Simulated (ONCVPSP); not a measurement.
# Copper: generating and testing an ONCV potential

Do these settings give a usable potential? It is generated, then checked for transferability, scattering, ghosts and hardness.

Method: ONCVPSP 4.0.1.1 (patched build), PBEsol, scalar-relativistic.

## 1. The atom and the settings

The settings as typed:

* element: copper (Cu, Z = 29)
* type: optimised norm-conserving Vanderbilt (ONCV)
* frozen core: [Ne]
* valence charge: 19
* reference configuration: 3s2 3p6 3d10 4s1
* partial waves: 3s+4s: rc 1.35 bohr, ncon 4, nbas 8, qcut 10.1 1/bohr, 3 projectors, debl 1.1 Ha; 3p: rc 1.15 bohr, ncon 5, nbas 8, qcut 12.8 1/bohr, 2 projectors, debl 1.5 Ha; 3d: rc 1.30 bohr, ncon 4, nbas 9, qcut 14 1/bohr, 2 projectors, debl 1.6 Ha
* local potential: polynomial inside 0.80 bohr (lpopt 4, dvloc0 0 Ha)
* core correction: Teter function fitted to the true core (icmod 2), fcfact 0.75

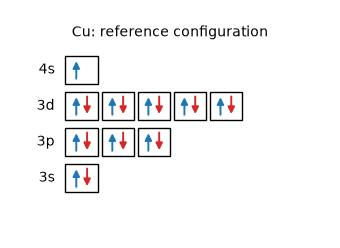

The outer shells as boxes. The arrows follow Hund's rule for the drawing; the calculation itself is spin-unpolarised.

## 2. Generation

Contents of Cu.dat:

```
# ATOM AND REFERENCE CONFIGURATION
# atsym  z   nc   nv     iexc    psfile
  Cu 29.00    3    4  -116133      upf
#
#   n    l    f
    1    0    2.00
    2    0    2.00
    2    1    6.00
    3    0    2.00
    3    1    6.00
    3    2   10.00
    4    0    1.00
#
# PSEUDOPOTENTIAL AND OPTIMIZATION
# lmax
    2
#
#   l,   rc,      ep,       ncon, nbas, qcut
    0    1.35    0.00    4    8   10.10
    1    1.15    0.00    5    8   12.80
    2    1.30    0.00    4    9   14.00
#
# LOCAL POTENTIAL
# lloc, lpopt,  rc(5),   dvloc0
    4    4    0.80    0.00
#
# VANDERBILT-KLEINMAN-BYLANDER PROJECTORs
# l, nproj, debl
    0    3    1.10
    1    2    1.50
    2    2    1.60
#
# MODEL CORE CHARGE
# icmod, fcfact, rcfact
    2    0.75    0.80
#
# LOG DERIVATIVE ANALYSIS
# epsh1, epsh2, depsh
   -6.00    5.00    0.04
#
# OUTPUT GRID
# rlmax, drl
    6.00    0.01
#
# TEST CONFIGURATIONS
# ncnf
    4
# nvcnf
#   n    l    f
    4
    3    0    2.00
    3    1    6.00
    3    2   10.00
    4    0    0.00
#
    4
    3    0    2.00
    3    1    6.00
    3    2    9.00
    4    0    0.00
#
    4
    3    0    2.00
    3    1    6.00
    3    2    8.00
    4    0    0.00
#
    5
    3    0    2.00
    3    1    6.00
    3    2    9.00
    4    0    1.00
    4    1    1.00
#
```

Launch:

```
oncvpsp.x < Cu.dat > Cu.out
```

The output, Cu.out (without the consistency checks and plot data):

```text
ONCVPSP  (Optimized Norm-Conservinng Vanderbilt PSeudopotential)
scalar-relativistic version 4.0.1.1, modified

#   n    l    f        energy (Ha)
    1    0    2.00    -3.2497347E+02
    2    0    2.00    -3.9007500E+01
    2    1    6.00    -3.3677990E+01
    3    0    2.00    -4.2042910E+00
    3    1    6.00    -2.6459231E+00
    3    2   10.00    -1.8594224E-01
    4    0    1.00    -1.6936025E-01

Reference configufation results
  iterations    41
  all-electron total energy (Ha)   -1.65349048D+03

Begin loop to  construct optimized pseudo wave functions
and semi-local pseudopoentials for all angular momenta

   Wellstate for l =  0  n =  5
     eigenvalue =   0.9306
     asymptotic potential =   1.4306
     half-point radius =  3.8475

Calculating optimized projector #   1

 for l=   0

    Fraction of norm inside rc  0.975457
    Optimizing pswf for qcut=  10.10 a_B^-1,  ecut=  50.96 Ha
    Residual kinetic energy error=  1.14D-07 Ha

    Energy error per electron        Cutoff
         Ha          eV             Ha
         0.01000     0.27211       12.39
         0.00100     0.02721       26.15
         0.00010     0.00272       35.64
         0.00001     0.00027       41.71

Calculating optimized projector #   2

 for l=   0

    Fraction of norm inside rc  0.049274
    Optimizing pswf for qcut=  10.10 a_B^-1,  ecut=  50.96 Ha
    Residual kinetic energy error=  2.68D-07 Ha

    Energy error per electron        Cutoff
         Ha          eV             Ha
         0.01000     0.27211        8.72
         0.00100     0.02721       18.58
         0.00010     0.00272       33.84
         0.00001     0.00027       41.66

Calculating optimized projector #   3

 for l=   0

    Fraction of norm inside rc  0.069016
    Optimizing pswf for qcut=  10.10 a_B^-1,  ecut=  50.96 Ha
    Residual kinetic energy error=  6.16D-07 Ha

    Energy error per electron        Cutoff
         Ha          eV             Ha
         0.01000     0.27211        9.78
         0.00100     0.02721       25.68
         0.00010     0.00272       37.06
         0.00001     0.00027       44.14

WARNING wellstate: negative energy specified for n= 4 l=  1
WARNING scattering state with energy  0.25000000
WARNING will be used for the first projector

   Wellstate for l =  1  n =  4
     eigenvalue =   0.2500
     asymptotic potential =   0.7500
     half-point radius =  3.4522

Calculating optimized projector #   1

 for l=   1

    Fraction of norm inside rc  0.895693
    Optimizing pswf for qcut=  12.81 a_B^-1,  ecut=  82.07 Ha
    Residual kinetic energy error=  5.90D-07 Ha

    Energy error per electron        Cutoff
         Ha          eV             Ha
         0.01000     0.27211       35.97
         0.00100     0.02721       45.48
         0.00010     0.00272       52.97
         0.00001     0.00027       59.32

Calculating optimized projector #   2

 for l=   1

    Fraction of norm inside rc  0.037091
    Optimizing pswf for qcut=  12.81 a_B^-1,  ecut=  82.07 Ha
    Residual kinetic energy error=  1.52D-07 Ha

    Energy error per electron        Cutoff
         Ha          eV             Ha
         0.01000     0.27211       25.74
         0.00100     0.02721       36.34
         0.00010     0.00272       45.76
         0.00001     0.00027       52.85

   Wellstate for l =  2  n =  4
     eigenvalue =   1.4141
     asymptotic potential =   1.9141
     half-point radius =  2.5029

Calculating optimized projector #   1

 for l=   2

    Fraction of norm inside rc  0.749334
    Optimizing pswf for qcut=  14.00 a_B^-1,  ecut=  97.94 Ha
    Residual kinetic energy error=  1.18D-05 Ha

    Energy error per electron        Cutoff
         Ha          eV             Ha
         0.01000     0.27211       58.17
         0.00100     0.02721       69.65
         0.00010     0.00272       79.86
         0.00001     0.00027      153.29

Calculating optimized projector #   2

 for l=   2

    Fraction of norm inside rc  0.134761
    Optimizing pswf for qcut=  14.00 a_B^-1,  ecut=  97.94 Ha
    Residual kinetic energy error=  1.51D-07 Ha

    Energy error per electron        Cutoff
         Ha          eV             Ha
         0.01000     0.27211       56.07
         0.00100     0.02721       68.68
         0.00010     0.00272       78.93
         0.00001     0.00027       86.74

Construct Vanderbilt / Kleinmman-Bylander projectors

B matrix Hermiticity error, ll=   0
   1   2    4.1918E-04
   1   3   -6.0069E-04
   2   3    3.4331E-05

  Orthonormal projector coefficients  1.4977E+01  4.6516E+00  6.7429E-01

B matrix Hermiticity error, ll=   1
   1   2    3.3081E-04

  Orthonormal projector coefficients  1.7757E+00 -8.0508E-01

B matrix Hermiticity error, ll=   2
   1   2    2.3463E-04

  Orthonormal projector coefficients -1.0442E+01 -2.4749E+00

Model core correction analysis
  based on d2Exc/dn_idn_j

d2excae - all-electron derivatives

   -4.240909D-02   -3.944669D-02   -2.751166D-02   -1.532318D-03
   -3.944685D-02   -3.792420D-02   -2.718616D-02   -1.868360D-03
   -2.751200D-02   -2.718637D-02   -2.463616D-02   -7.531538D-03
   -1.532249D-03   -1.868159D-03   -7.528075D-03   -3.748604D-02

d2excps - pseudofunction derivatives with no core correction

   -5.354956D-02   -4.171984D-02   -2.887267D-02   -2.222481D-03
   -4.172120D-02   -3.962173D-02   -2.978466D-02   -1.995142D-03
   -2.887296D-02   -2.978484D-02   -2.605608D-02   -7.502185D-03
   -2.222962D-03   -1.994945D-03   -7.498722D-03   -3.752245D-02

rms 2nd derivative error    3.137926E-03

amplitude prefactor, scale prefactor
   13.8268    1.1456

d2excps - pseudofunction derivatives with core correction

   -3.914802D-02   -3.740523D-02   -2.771987D-02   -1.498875D-03
   -3.740522D-02   -3.755840D-02   -2.914285D-02   -1.781992D-03
   -2.772001D-02   -2.914300D-02   -2.587865D-02   -7.444086D-03
   -1.498796D-03   -1.781787D-03   -7.440623D-03   -3.748612D-02

rms 2nd derivative error    1.332857E-03

Pseudoatom total energy -194.771205

Diagnostic tests using Vanderbilt-Kleinman-Bylander pseudopotentials
  1 or more projectors used as specified by nproj input data

   l    rcore       rmatch      e in        delta e   norm test  slope test

   0   1.3525947   1.3936624  -4.2042910   0.0000077   1.0002440   1.0002159
   0   1.3525947   1.3936624  -0.1693602   0.0000035   1.0000346   1.0000250
   0   1.3525947   1.3936624   0.9306398   0.0000409   1.0002368   1.0002368

   1   1.1508592   1.1858018  -2.6459231  -0.0000003   1.0002158   1.0002296
   1   1.1508592   1.1858018   0.2500000   0.0000103   1.0003625   1.0003625

   2   1.3049077   1.3445275  -0.1859422  -0.0000036   1.0001294   1.0001365
   2   1.3049077   1.3445275   1.4140578   0.0000099   1.0002893   1.0002893

 Testing for bound ghosts
   n   l    E NL Schr. Eq   E Basis Diag.   E Cutoff

   1   0       -4.204283       -4.204283    191.93
   2   0       -0.169357       -0.051972    191.93

   2   1       -2.645923       -2.645878    229.25

   3   2       -0.185946       -0.179700    260.31

 Testing for highly-localized positive-energy ghosts
       l    <radius>/rc     E Basis Diag.   E Cutoff

Test configuration 0

   n   l     f        eae           eps        diff
   1   0  2.0000 -324.97347039
   2   0  2.0000  -39.00749990
   2   1  6.0000  -33.67798976
   3   0  2.0000   -4.20429104   -4.20428334    7.70D-06
   3   1  6.0000   -2.64592314   -2.64592344   -2.97D-07
   3   2 10.0000   -0.18594224   -0.18594584   -3.60D-06
   4   0  1.0000   -0.16936025   -0.16935676    3.49D-06

    Total energies and differences
      AE_ref= -1.65349048D+03  AE_tst= -1.65349048D+03  dif=  0.00D+00
      PS_ref= -1.94771205D+02  PS_tst= -1.94771205D+02  dif= -4.21D-12
      PSP excitation error=  4.21D-12

Test configuration 1

   n   l     f        eae           eps        diff
   1   0  2.0000 -325.28907822
   2   0  2.0000  -39.31314948
   2   1  6.0000  -33.98450218
   3   0  2.0000   -4.51954537   -4.51926852    2.77D-04
   3   1  6.0000   -2.96243084   -2.96198196    4.49D-04
   3   2 10.0000   -0.50135177   -0.50141873   -6.70D-05

    Total energies and differences
      AE_ref= -1.65349048D+03  AE_tst= -1.65319260D+03  dif=  2.98D-01
      PS_ref= -1.94771205D+02  PS_tst= -1.94473440D+02  dif=  2.98D-01
      PSP excitation error=  1.12D-04

Test configuration 2

   n   l     f        eae           eps        diff
   1   0  2.0000 -325.91458699
   2   0  2.0000  -39.95090070
   2   1  6.0000  -34.62084051
   3   0  2.0000   -5.14282741   -5.14302910   -2.02D-04
   3   1  6.0000   -3.58067272   -3.58071033   -3.76D-05
   3   2  9.0000   -1.08797326   -1.08781910    1.54D-04

    Total energies and differences
      AE_ref= -1.65349048D+03  AE_tst= -1.65240935D+03  dif=  1.08D+00
      PS_ref= -1.94771205D+02  PS_tst= -1.93690077D+02  dif=  1.08D+00
      PSP excitation error=  5.24D-06

Test configuration 3

psatom: WARNING lschvkbb convergence error n,l,iter=   3   2   3
ea(ii),et,emin,emax -1.859458E-01 -2.045404E-01 -2.045404E-01 -2.045404E-01
run_config: WARNING for fully non-local PS atom, stg. 1
 WARNING no output for configuration 4

Test configuration 4

   n   l     f        eae           eps        diff
   1   0  2.0000 -325.24255303
   2   0  2.0000  -39.29375499
   2   1  6.0000  -33.96235990
   3   0  2.0000   -4.47626538   -4.47618741    7.80D-05
   3   1  6.0000   -2.91337700   -2.91354552   -1.69D-04
   3   2  9.0000   -0.42641368   -0.42580173    6.12D-04
   4   0  1.0000   -0.26285469   -0.26295735   -1.03D-04
   4   1  1.0000   -0.07730706   -0.07732605   -1.90D-05

    Total energies and differences
      AE_ref= -1.65349048D+03  AE_tst= -1.65323819D+03  dif=  2.52D-01
      PS_ref= -1.94771205D+02  PS_tst= -1.94519173D+02  dif=  2.52D-01
      PSP excitation error=  2.52D-04
```

It took 7.3 s on 1 thread of Neoverse-N1, shared host.

The projector energies used in the p channel were -2.646, 0.250 Ha; the program set a typed value aside.

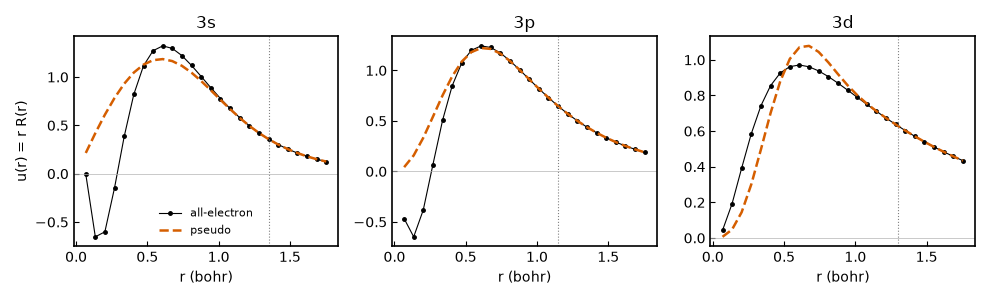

All-electron and pseudo partial waves (3s, 3p, 3d), with the matching radii dotted. The curves join 26 sampled radii, too few to resolve the innermost nodes.

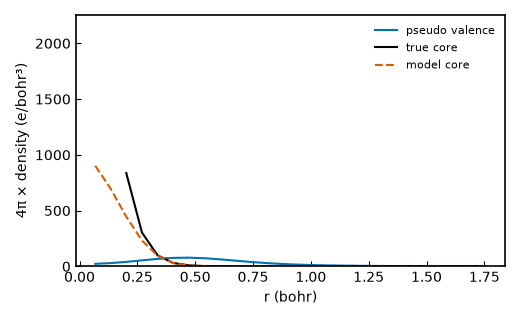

Valence density, true core and model core. The true core is left out near the nucleus, where the program caps it.

## 3. The configuration tests of the same run

1 test gave no usable energy difference (3s2 3p6 3d8 4s0).

Excitation and ionisation energies from 3s2 3p6 3d10 4s1, with the error of the potential.

```csv
valence configuration,charge,ΔE all-electron (eV),error AE − PS (meV)
3s2 3p6 3d10 4s0,+1,8.106,+3.0
3s2 3p6 3d9 4s0,+2,29.419,+0.1
3s2 3p6 3d9 4s1 4p1,0,6.865,+6.9
```

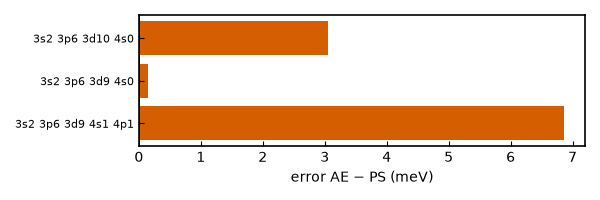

Error of the potential in each test configuration.

## 4. Scattering by logarithmic derivatives

Taken from the files of the generation run. The phase is arctan(r·R′/R) of the radial function R, unwrapped, with energies in Ha. A pole is an energy at which the radial function vanishes at the test radius. The pseudo phase is shifted by a multiple of π to meet the all-electron one at the reference energy. Levels narrower than the energy grid can be missing from the poles. The last column is the largest difference on the grid between −0.5 and +0.5 Ha.

| channel | radius (bohr) | reference (Ha) | poles AE | poles PS | window around the reference with phases within 0.05 rad (Ha) | largest difference near zero (rad) |
| --- | --- | --- | --- | --- | --- | --- |
| s | 1.37 | -0.17 | -3.89 | -3.89 | the whole range | 0.000 |
| p | 1.16 | -2.65 | -1.57 | -1.57 | the whole range | 0.000 |
| d | 1.32 | -0.19 | 0.62 | 0.62 | the whole range | 0.000 |

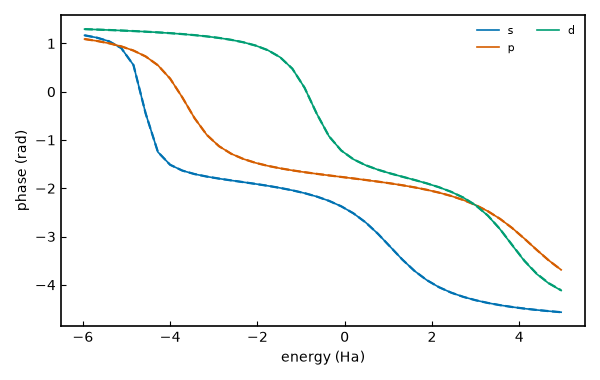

All-electron (solid) and pseudo (dashed) phases against energy.

## 5. Plane-wave cutoff and ghosts

Read off the output, the cutoffs (Ha) at which the residual kinetic energy of the hardest occupied pseudo-wave falls to 1 and 0.1 mHa per electron: 70 Ha and 80 Ha.

The program's own ghost test: no bound ghost flagged; no localised positive-energy state flagged.

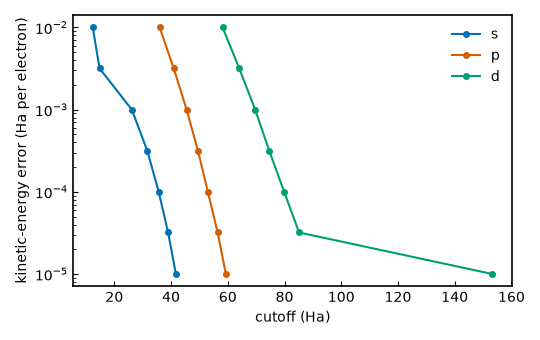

Convergence profile of the first projector's wave in each channel.

## 6. Results

| quantity | value |
| --- | --- |
| cutoffs for 1 and 0.1 mHa per electron, occupied waves | 70 Ha and 80 Ha |
| bound ghosts | none found |
| GHOST(+) flags | none at low energy |
| largest test error (AE − PS) | +6.9 meV, for 3s2 3p6 3d9 4s1 4p1 (1 test unsolved) |
| largest phase difference near zero energy, channels read | 0.000 rad |
| rms error of d²Exc/dn², without and with the model core | 3.14 and 1.33 mHa |
| projector energies reset by the program | p: -2.646, 0.250 Ha |

What this shows: By total energies transferability is good where solved: the largest error is 6.9 meV on 6.9 eV, for 3s2 3p6 3d9 4s1 4p1. Of the tests 1 gave no usable energy difference, which is a warning in itself. The potential is very hard: the looser tolerance needs 70 Ha. At the looser tolerance the 3d wave is the slowest; 3p needs 45 Ha. No bound ghost shows below the valence levels. Near zero energy the phases of the channels with partial waves agree within 0.001 rad.
